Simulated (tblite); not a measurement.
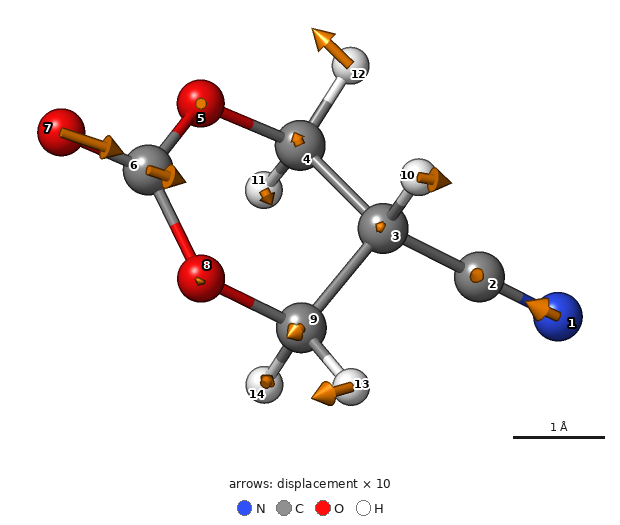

A relaxation of C₅H₅NO₃. The starting structure is drawn; orange arrows show the displacements, 10 times their true length. The two geometries are superimposed by the best rigid fit.

Style: ball-and-stick. Shown at a tilt.

These are results of GFN2-xTB geometry optimisation, gas phase (tblite 0.8.0), not measurements. 

Q: What did the optimiser do to the structure, and how much energy did it gain?

A: Over 22 geometry steps the energy falls by 18.9 kJ/mol. The largest move after the best rigid fit is that of O7, 0.080 Å. By element the largest moves are O 0.080 Å, H 0.060 Å, C 0.051 Å, N 0.047 Å. Among the contacts that change: N1–C2 1.173 → 1.141 Å, C6–O7 1.217 → 1.189 Å, C3–C9 1.511 → 1.532 Å, C6–O8 1.360 → 1.341 Å. Among the angles between lasting bonds that change: O5–C6–O8 116.0° → 119.7°, C2–C3–H10 111.9° → 108.9°, C3–C9–H14 112.6° → 110.2°. Cost: 0.42 s on 1 thread of Intel(R) Xeon(R) Processor @ 2.50GHz (shared host).
